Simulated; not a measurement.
SiH4O4: molecular dynamics (part 4 of 5)

Continued. System: SiH4O4. Method: UKS BLYP/STO-3G. It belongs to a series of runs on one base structure; here: dynamics from the start.

Geometry of the input (Å):
```
Si -0.3980  -0.3405  -0.1652
O  1.4442  0.1206  0.6520
O  -0.4413  -1.1613  1.1601
H  0.7411  -0.6999  1.3345
O  -1.2099  1.0336  -0.4280
O  -0.0835  -0.9985  -1.5871
H  1.5296  0.9661  1.0886
H  -1.5665  1.5254  0.3077
H  -0.0156  -0.4454  -2.3626
```

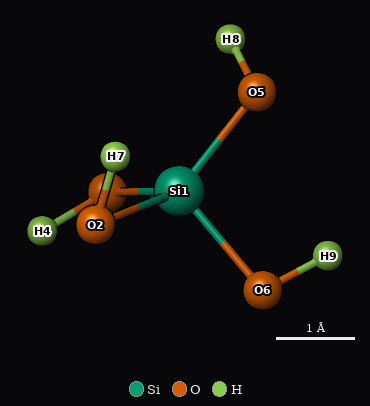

The geometry at step 96 of the log (ball-and-stick view, seen at a tilt; atoms are numbered from 1 in the order of the input).

### Trajectory as extended XYZ, continued
```
9
Properties=species:S:1:pos:R:3:forces:R:3 step=72 time_fs=36.0 energy=-15921.63765 temperature=2015.0
Si   -0.2226   -0.2471   -0.0815    0.4614   0.6382   1.9661
O     1.4542    0.2028    0.3952   -0.2796  -0.2450  -0.0747
O    -0.6713   -1.4217    1.3646    1.8481   1.5200  -1.6239
H     0.3416   -1.4943    1.7797   -1.4470   0.2320  -0.6766
O    -1.2963    1.1387   -0.5015    0.1783  -1.0039   0.9918
O    -0.0008   -1.0357   -1.6239   -1.0575   0.7182  -0.5167
H     1.6249    1.1952    0.7442   -1.2489  -0.8631  -0.5322
H    -1.9245    1.2734    0.3457    0.5803  -0.2409  -0.5539
H    -0.6898   -0.4815   -2.2517    0.9649  -0.7555   1.0200
9
Properties=species:S:1:pos:R:3:forces:R:3 step=74 time_fs=37.0 energy=-15921.72967 temperature=2114.9
Si   -0.2333   -0.2488   -0.0791    1.5430   0.4525   1.9977
O     1.4730    0.2135    0.3914   -1.2675  -2.6470  -0.9385
O    -0.6795   -1.4168    1.3503    1.7751   1.4505  -1.4753
H     0.3326   -1.4995    1.7607   -1.4302   0.2364  -0.6551
O    -1.2882    1.1283   -0.4970    1.1538  -1.1875  -0.3976
O    -0.0005   -1.0312   -1.6144   -0.1122  -0.0505   0.5340
H     1.5851    1.1662    0.7030   -0.7898   1.5254   0.3111
H    -1.8791    1.2209    0.3261   -0.7240   0.1872   0.9354
H    -0.6918   -0.4999   -2.1753   -0.1481   0.0329  -0.3117
9
Properties=species:S:1:pos:R:3:forces:R:3 step=76 time_fs=38.0 energy=-15921.55354 temperature=1928.6
Si   -0.2434   -0.2503   -0.0760    2.5847   0.1481   1.9982
O     1.4910    0.2226    0.3870   -1.8964  -4.7632  -1.5671
O    -0.6866   -1.4111    1.3350    1.2354   1.4206  -1.5031
H     0.3103   -1.5025    1.7356   -0.9540   0.1854  -0.4339
O    -1.2794    1.1172   -0.4926    1.9301  -1.1817  -1.6609
O    -0.0002   -1.0269   -1.6045    1.1241  -0.9740   1.6020
H     1.5377    1.1518    0.6646   -0.5542   3.7111   0.9737
H    -1.8405    1.1701    0.3153   -1.8934   0.4942   2.2960
H    -0.6955   -0.5178   -2.1019   -1.5763   0.9595  -1.7051
9
Properties=species:S:1:pos:R:3:forces:R:3 step=78 time_fs=39.0 energy=-15921.50854 temperature=1880.2
Si   -0.2526   -0.2518   -0.0722    3.4733  -0.2215   2.0176
O     1.5080    0.2290    0.3817   -2.1096  -4.4274  -1.3758
O    -0.6931   -1.4045    1.3189    0.2809   1.4293  -1.6802
H     0.2791   -1.5038    1.7064   -0.0660   0.0689  -0.0327
O    -1.2695    1.1054   -0.4892    1.6778  -0.9061  -1.6522
O     0.0007   -1.0231   -1.5937    1.6707  -1.3744   1.8743
H     1.4847    1.1713    0.6351   -0.5407   3.5108   0.8672
H    -1.8195    1.1240    0.3258   -2.0960   0.6232   2.3475
H    -0.7138   -0.5269   -2.0444   -2.2903   1.2972  -2.3656
9
Properties=species:S:1:pos:R:3:forces:R:3 step=80 time_fs=40.0 energy=-15921.65950 temperature=2038.4
Si   -0.2606   -0.2534   -0.0677    4.1783  -0.5744   2.0541
O     1.5236    0.2328    0.3756   -2.4289  -1.8542  -0.6430
O    -0.6993   -1.3970    1.3017   -0.8364   1.4494  -1.8926
H     0.2473   -1.5044    1.6770    0.9840  -0.0961   0.4444
O    -1.2586    1.0931   -0.4868    0.3962  -0.5036  -0.2759
O     0.0025   -1.0200   -1.5819    0.8000  -0.8657   1.0692
H     1.4268    1.2231    0.6135   -0.2830   1.0991   0.2415
H    -1.8179    1.0837    0.3577   -1.2916   0.6973   0.9780
H    -0.7531   -0.5242   -2.0089   -1.5186   0.6481  -1.9757
9
Properties=species:S:1:pos:R:3:forces:R:3 step=81 time_fs=40.5 energy=-15921.67523 temperature=2054.6
Si   -0.2641   -0.2542   -0.0652    4.4766  -0.7216   2.0600
O     1.5309    0.2341    0.3724   -2.6996  -0.4695  -0.3028
O    -0.7026   -1.3930    1.2927   -1.2938   1.4402  -1.9396
H     0.2344   -1.5050    1.6636    1.4058  -0.1771   0.6432
O    -1.2530    1.0868   -0.4857   -0.3700  -0.3000   0.5721
O     0.0037   -1.0188   -1.5756    0.0180  -0.4308   0.4603
H     1.3966    1.2545    0.6040   -0.0249  -0.2081  -0.0465
H    -1.8223    1.0661    0.3782   -0.7553   0.7417   0.1151
H    -0.7789   -0.5201   -1.9986   -0.7568   0.1251  -1.5617
9
Properties=species:S:1:pos:R:3:forces:R:3 step=83 time_fs=41.5 energy=-15921.48553 temperature=1849.0
Si   -0.2699   -0.2561   -0.0596    5.0052  -0.9302   2.0023
O     1.5442    0.2368    0.3659   -3.3229   1.5815   0.1350
O    -0.7098   -1.3842    1.2739   -1.6449   1.3113  -1.7508
H     0.2191   -1.5075    1.6417    1.6731  -0.2748   0.8069
O    -1.2422    1.0741   -0.4831   -1.7104   0.0934   1.9589
O     0.0059   -1.0163   -1.5631   -1.5190   0.3329  -0.6977
H     1.3368    1.3132    0.5841    0.5685  -2.1253  -0.3928
H    -1.8354    1.0362    0.4180    0.1633   0.8313  -1.3273
H    -0.8339   -0.5120   -1.9882    0.7870  -0.8200  -0.7347
9
Properties=species:S:1:pos:R:3:forces:R:3 step=85 time_fs=42.5 energy=-15921.18119 temperature=1517.1
Si   -0.2740   -0.2584   -0.0534    5.4788  -1.0127   1.8176
O     1.5555    0.2404    0.3594   -3.8831   2.5869   0.2986
O    -0.7179   -1.3747    1.2540   -1.1335   0.9744  -1.1182
H     0.2193   -1.5126    1.6274    1.0506  -0.2364   0.6006
O    -1.2323    1.0614   -0.4794   -2.6092   0.4705   2.6915
O     0.0072   -1.0137   -1.5509   -2.5344   0.7140  -1.5228
H     1.2823    1.3522    0.5606    1.0824  -3.0265  -0.4814
H    -1.8471    1.0143    0.4455    0.6990   0.8941  -2.1314
H    -0.8817   -0.5116   -1.9849    1.8494  -1.3643  -0.1545
9
Properties=species:S:1:pos:R:3:forces:R:3 step=87 time_fs=43.5 energy=-15920.99898 temperature=1317.4
Si   -0.2762   -0.2609   -0.0465    5.9101  -0.9719   1.4948
O     1.5645    0.2455    0.3531   -4.2988   2.8214   0.3012
O    -0.7267   -1.3645    1.2334   -0.1910   0.4624  -0.2115
H     0.2293   -1.5199    1.6186   -0.0330  -0.0941   0.1899
O    -1.2240    1.0490   -0.4741   -3.0681   0.8203   2.8283
O     0.0070   -1.0107   -1.5397   -2.9575   0.7441  -1.9985
H     1.2381    1.3627    0.5326    1.4435  -3.1747  -0.4201
H    -1.8524    1.0009    0.4530    0.8568   0.9216  -2.3336
H    -0.9122   -0.5240   -1.9833    2.3379  -1.5291   0.1494
9
Properties=species:S:1:pos:R:3:forces:R:3 step=89 time_fs=44.5 energy=-15921.03310 temperature=1353.9
Si   -0.2764   -0.2638   -0.0392    6.2816  -0.8150   1.0374
O     1.5709    0.2524    0.3470   -4.5261   2.4256   0.2055
O    -0.7356   -1.3541    1.2127    0.6142  -0.1211   0.7151
H     0.2391   -1.5281    1.6117   -1.0012   0.0607  -0.1868
O    -1.2175    1.0372   -0.4671   -3.0873   1.1185   2.4395
O     0.0050   -1.0072   -1.5296   -2.8547   0.5170  -2.1616
H     1.2076    1.3432    0.5006    1.6177  -2.6968  -0.2670
H    -1.8497    0.9963    0.4385    0.6496   0.9168  -1.9893
H    -0.9206   -0.5509   -1.9804    2.3061  -1.4058   0.2072
9
Properties=species:S:1:pos:R:3:forces:R:3 step=91 time_fs=45.5 energy=-15921.21193 temperature=1547.1
Si   -0.2744   -0.2670   -0.0314    6.5540  -0.5440   0.4510
O     1.5745    0.2606    0.3410   -4.4608   1.2754   0.0294
O    -0.7442   -1.3438    1.1924    0.9983  -0.6849   1.5049
H     0.2395   -1.5358    1.6031   -1.5578   0.1527  -0.3929
O    -1.2129    1.0260   -0.4586   -2.5870   1.3333   1.4902
O     0.0013   -1.0034   -1.5209   -2.1856   0.0687  -1.9764
H     1.1924    1.2982    0.4661    1.5067  -1.4611  -0.0403
H    -1.8410    1.0005    0.4053    0.0225   0.8847  -1.0629
H    -0.9072   -0.5910   -1.9757    1.7096  -1.0248  -0.0030
9
Properties=species:S:1:pos:R:3:forces:R:3 step=93 time_fs=46.5 energy=-15921.30453 temperature=1645.2
Si   -0.2701   -0.2704   -0.0236    6.6712  -0.1570  -0.2437
O     1.5755    0.2696    0.3351   -3.9321  -0.8812  -0.2050
O    -0.7522   -1.3339    1.1730    0.9080  -1.1665   2.0860
H     0.2253   -1.5420    1.5908   -1.6343   0.1387  -0.3812
O    -1.2098    1.0156   -0.4493   -1.5374   1.4270   0.0239
O    -0.0037   -0.9996   -1.5133   -0.8357  -0.5798  -1.3551
H     1.1914    1.2400    0.4312    0.9440   0.7763   0.2344
H    -1.8323    1.0131    0.3622   -1.0245   0.8438   0.3876
H    -0.8779   -0.6409   -1.9712    0.4407  -0.4013  -0.5469
9
Properties=species:S:1:pos:R:3:forces:R:3 step=94 time_fs=47.0 energy=-15921.24935 temperature=1585.2
Si   -0.2672   -0.2721   -0.0196    6.6521   0.0790  -0.6141
O     1.5751    0.2740    0.3320   -3.4820  -2.2925  -0.3168
O    -0.7559   -1.3292    1.1638    0.6884  -1.3595   2.2827
H     0.2123   -1.5446    1.5833   -1.4907   0.0824  -0.2870
O    -1.2086    1.0107   -0.4445   -0.9050   1.4225  -0.7575
O    -0.0064   -0.9978   -1.5098    0.0689  -0.9406  -0.8856
H     1.1947    1.2121    0.4145    0.4847   2.2185   0.3607
H    -1.8310    1.0225    0.3411   -1.6025   0.8291   1.1555
H    -0.8608   -0.6676   -1.9706   -0.4139  -0.0389  -0.9379
9
Properties=species:S:1:pos:R:3:forces:R:3 step=96 time_fs=48.0 energy=-15921.03258 temperature=1354.7
Si   -0.2595   -0.2754   -0.0120    6.4278   0.6260  -1.3334
O     1.5728    0.2815    0.3258   -2.5604  -4.8230  -0.4192
O    -0.7632   -1.3204    1.1464   -0.0793  -1.6210   2.4643
H     0.1763   -1.5495    1.5666   -0.8516  -0.1412   0.0831
O    -1.2066    1.0016   -0.4355    0.0074   1.3663  -1.7627
O    -0.0117   -0.9946   -1.5033    1.8609  -1.5244   0.0928
H     1.2036    1.1758    0.3838   -0.4206   4.7708   0.4813
H    -1.8410    1.0471    0.3088   -2.3167   0.7893   2.1045
H    -0.8317   -0.7206   -1.9770   -2.0675   0.5571  -1.7106
9
Properties=species:S:1:pos:R:3:forces:R:3 step=98 time_fs=49.0 energy=-15921.06952 temperature=1395.2
Si   -0.2497   -0.2786   -0.0048    5.9497   1.2468  -1.9171
O     1.5689    0.2862    0.3194   -2.4154  -4.9318  -0.2922
O    -0.7706   -1.3126    1.1304   -1.1675  -1.7114   2.3876
H     0.1323   -1.5557    1.5507    0.1373  -0.4970   0.6491
O    -1.2047    0.9933   -0.4275   -0.2558   1.4392  -1.4265
O    -0.0159   -0.9924   -1.4966    2.5316  -1.6431   0.3598
H     1.2090    1.1835    0.3575   -0.4655   4.8320   0.3640
H    -1.8724    1.0792    0.2957   -1.7864   0.6006   1.6637
H    -0.8217   -0.7686   -1.9994   -2.5279   0.6647  -1.7883
9
Properties=species:S:1:pos:R:3:forces:R:3 step=100 time_fs=50.0 energy=-15921.33967 temperature=1684.2
Si   -0.2378   -0.2813    0.0017    5.2769   1.8961  -2.2929
O     1.5635    0.2880    0.3128   -3.0038  -2.4686  -0.0952
O    -0.7787   -1.3058    1.1159   -2.1761  -1.7225   2.2351
H     0.0896   -1.5668    1.5411    1.0569  -0.8671   1.2030
O    -1.2029    0.9859   -0.4203   -1.4431   1.7580  -0.2798
O    -0.0186   -0.9912   -1.4898    1.6588  -1.4127  -0.5517
H     1.2105    1.2358    0.3347    0.3287   2.2599   0.1788
H    -1.9203    1.1170    0.2980   -0.3145   0.1747   0.3840
H    -0.8348   -0.8104   -2.0381   -1.3838   0.3822  -0.7813
9
Properties=species:S:1:pos:R:3:forces:R:3 step=102 time_fs=51.0 energy=-15921.38943 temperature=1740.1
Si   -0.2240   -0.2834    0.0075    4.5162   2.5070  -2.4908
O     1.5563    0.2883    0.3061   -3.3765   0.2529   0.0221
O    -0.7880   -1.3001    1.1028   -2.5102  -1.8647   2.3371
H     0.0566   -1.5860    1.5428    1.2893  -1.0147   1.3891
O    -1.2020    0.9795   -0.4132   -2.5833   2.1479   0.6790
O    -0.0204   -0.9908   -1.4834    0.3216  -1.2370  -1.9622
H     1.2150    1.3096    0.3137    0.9936  -0.5948   0.0820
H    -1.9713    1.1563    0.3041    1.1157  -0.3382  -0.6974
H    -0.8609   -0.8486   -2.0842    0.2336   0.1417   0.6410
9
Properties=species:S:1:pos:R:3:forces:R:3 step=104 time_fs=52.0 energy=-15921.20967 temperature=1546.8
Si   -0.2088   -0.2846    0.0124    3.7361   3.0052  -2.5862
O     1.5471    0.2888    0.2994   -3.2114   1.9946   0.0744
O    -0.7988   -1.2955    1.0911   -1.9827  -2.2726   2.8522
H     0.0354   -1.6147    1.5574    0.6486  -0.7801   1.0245
O    -1.2027    0.9744   -0.4058   -3.1607   2.3976   1.1023
O    -0.0219   -0.9911   -1.4781   -0.5630  -1.2313  -3.0589
H     1.2287    1.3784    0.2935    1.1804  -2.4524   0.0622
H    -2.0119    1.1924    0.3039    1.9973  -0.7597  -1.2057
H    -0.8850   -0.8852   -2.1243    1.3555   0.0988   1.7351
9
Properties=species:S:1:pos:R:3:forces:R:3 step=106 time_fs=53.0 energy=-15921.06340 temperature=1388.1
Si   -0.1922   -0.2848    0.0164    2.9227   3.3342  -2.6385
O     1.5359    0.2904    0.2928   -2.6779   2.8142   0.1086
O    -0.8108   -1.2922    1.0811   -1.0632  -2.8031   3.5366
H     0.0201   -1.6506    1.5817   -0.3565  -0.2794   0.3305
O    -1.2052    0.9708   -0.3978   -3.1192   2.4123   1.0616
O    -0.0238   -0.9922   -1.4747   -0.8406  -1.2983  -3.5586
H     1.2535    1.4243    0.2739    1.0428  -3.3485   0.0742
H    -2.0337    1.2214    0.2925    2.2857  -1.0127  -1.2026
H    -0.8966   -0.9209   -2.1481    1.8062   0.1814   2.2881
9
Properties=species:S:1:pos:R:3:forces:R:3 step=107 time_fs=53.5 energy=-15921.06298 temperature=1388.0
Si   -0.1836   -0.2845    0.0181    2.4871   3.4254  -2.6595
O     1.5297    0.2918    0.2895   -2.3297   2.9623   0.1275
O    -0.8171   -1.2912    1.0768   -0.6354  -3.0267   3.8205
H     0.0118   -1.6700    1.5954   -0.7996  -0.0103  -0.0226
O    -1.2072    0.9696   -0.3935   -2.8714   2.3178   0.8948
O    -0.0249   -0.9930   -1.4738   -0.7770  -1.3272  -3.5742
H     1.2698    1.4356    0.2644    0.9058  -3.5187   0.0834
H    -2.0365    1.2324    0.2824    2.2152  -1.0640  -1.0367
H    -0.8961   -0.9381   -2.1520    1.8051   0.2415   2.3669
9
Properties=species:S:1:pos:R:3:forces:R:3 step=109 time_fs=54.5 energy=-15921.22725 temperature=1567.2
Si   -0.1656   -0.2830    0.0207    1.5378   3.4554  -2.7016
O     1.5163    0.2960    0.2830   -1.5340   2.7788   0.1799
O    -0.8299   -1.2906    1.0702   -0.0165  -3.2593   4.1118
H    -0.0113   -1.7081    1.6220   -1.3690   0.4378  -0.5805
O    -1.2124    0.9681   -0.3846   -1.8819   1.8925   0.2639
O    -0.0275   -0.9953   -1.4735   -0.2441  -1.3332  -3.1176
H     1.3085    1.4330    0.2459    0.5494  -3.3512   0.0955
H    -2.0268    1.2468    0.2555    1.6058  -0.9804  -0.3739
H    -0.8825   -0.9707   -2.1431    1.3526   0.3597   2.1225
9
Properties=species:S:1:pos:R:3:forces:R:3 step=111 time_fs=55.5 energy=-15921.47749 temperature=1838.1
Si   -0.1472   -0.2802    0.0225    0.5019   3.2839  -2.7331
O     1.5020    0.3018    0.2766   -0.6672   1.7808   0.2720
O    -0.8427   -1.2919    1.0659    0.2547  -3.1320   3.9648
H    -0.0473   -1.7421    1.6432   -1.4712   0.6809  -0.8524
O    -1.2187    0.9677   -0.3756   -0.1857   1.1231  -0.7949
O    -0.0302   -0.9984   -1.4751    0.9360  -1.2275  -1.9576
H     1.3523    1.3989    0.2283    0.1211  -2.3385   0.0751
H    -2.0021    1.2519    0.2252    0.3102  -0.5974   0.7504
H    -0.8564   -0.9999   -2.1141    0.2001   0.4267   1.2757
9
Properties=species:S:1:pos:R:3:forces:R:3 step=113 time_fs=56.5 energy=-15921.53248 temperature=1896.4
Si   -0.1286   -0.2764    0.0233   -0.5577   2.9132  -2.6852
O     1.4873    0.3087    0.2703    0.1574  -0.4101   0.4498
O    -0.8554   -1.2952    1.0641    0.2036  -2.6240   3.3777
H    -0.0971   -1.7698    1.6564   -1.1409   0.6683  -0.7992
O    -1.2251    0.9680   -0.3670    1.8876   0.1553  -2.0946
O    -0.0322   -1.0022   -1.4778    2.7738  -0.9813  -0.2333
H     1.3974    1.3431    0.2114   -0.2928  -0.1071  -0.0302
H    -1.9747    1.2515    0.2023   -1.3845   0.0001   2.1183
H    -0.8288   -1.0250   -2.0733   -1.6466   0.3854  -0.1032
9
Properties=species:S:1:pos:R:3:forces:R:3 step=115 time_fs=57.5 energy=-15921.32263 temperature=1672.2
Si   -0.1101   -0.2715    0.0231   -1.6084   2.3536  -2.4355
O     1.4727    0.3153    0.2643    0.7618  -3.5591   0.7582
O    -0.8679   -1.2999    1.0643   -0.1411  -1.7534   2.3890
H    -0.1575   -1.7913    1.6622   -0.4375   0.3704  -0.4063
O    -1.2304    0.9684   -0.3597    3.1515  -0.4699  -2.8934
O    -0.0327   -1.0066   -1.4807    4.4834  -0.6666   1.1915
H     1.4398    1.2869    0.1942   -0.4828   3.1146  -0.2652
H    -1.9601    1.2509    0.1993   -2.3594   0.3623   2.9382
H    -0.8169   -1.0466   -2.0334   -3.3674   0.2483  -1.2765
9
Properties=species:S:1:pos:R:3:forces:R:3 step=117 time_fs=58.5 energy=-15921.24265 temperature=1587.2
Si   -0.0922   -0.2659    0.0222   -2.7282   1.6509  -1.9254
O     1.4585    0.3198    0.2588    1.1946  -5.3292   1.0823
O    -0.8806   -1.3058    1.0659   -0.6768  -0.6281   1.1333
H    -0.2221   -1.8093    1.6642    0.4842  -0.1671   0.2521
O    -1.2338    0.9685   -0.3541    2.5772  -0.2738  -2.4849
O    -0.0304   -1.0114   -1.4829    4.5189  -0.5016   1.0957
H     1.4777    1.2598    0.1744   -0.3484   5.0131  -0.4960
H    -1.9671    1.2534    0.2236   -1.6371   0.0642   2.4767
H    -0.8362   -1.0657   -2.0049   -3.3844   0.1716  -1.1339
9
Properties=species:S:1:pos:R:3:forces:R:3 step=119 time_fs=59.5 energy=-15921.43448 temperature=1789.4
Si   -0.0753   -0.2597    0.0205   -3.9965   0.8776  -1.2793
O     1.4451    0.3212    0.2540    2.0221  -3.4443   1.1489
O    -0.8937   -1.3120    1.0681   -1.1055   0.4425  -0.0298
H    -0.2821   -1.8290    1.6687    1.2643  -0.6930   0.8691
O    -1.2358    0.9685   -0.3499    0.9013   0.4115  -1.2756
O    -0.0256   -1.0166   -1.4846    2.7375  -0.5888  -0.2813
H     1.5123    1.2783    0.1500   -0.3113   3.3429  -0.4215
H    -1.9890    1.2562    0.2711    0.0576  -0.6007   1.1712
H    -0.8867   -1.0831   -1.9865   -1.5695   0.2522   0.0982
9
Properties=species:S:1:pos:R:3:forces:R:3 step=120 time_fs=60.0 energy=-15921.48579 temperature=1844.0
Si   -0.0673   -0.2564    0.0196   -4.6620   0.4837  -0.9759
O     1.4388    0.3210    0.2518    2.6762  -1.6628   1.0848
O    -0.9004   -1.3150    1.0693   -1.1561   0.8129  -0.4146
H    -0.3079   -1.8410    1.6737    1.4619  -0.8198   1.0119
O    -1.2365    0.9686   -0.3482    0.0893   0.7336  -0.6492
O    -0.0224   -1.0193   -1.4854    1.6369  -0.6772  -1.0134
H     1.5285    1.3011    0.1362   -0.4350   1.7055  -0.2676
H    -2.0009    1.2559    0.2999    0.8505  -0.8946   0.4988
H    -0.9188   -1.0909   -1.9778   -0.4619   0.3187   0.7251
```

The BLYP/STO-3G dynamics run behind this (9 atoms in its input) needed 9.5 min on one thread of Intel Xeon at 2.5 GHz (Skylake/Cascade Lake), with a peak memory of 0.12 GiB. Command: `dft run input.yaml --threads 1 --pin off --max-ram 2048MiB --backend cpu --events-out ev --progress --plain --runs-dir out`. The host was shared, and the program was a development build.
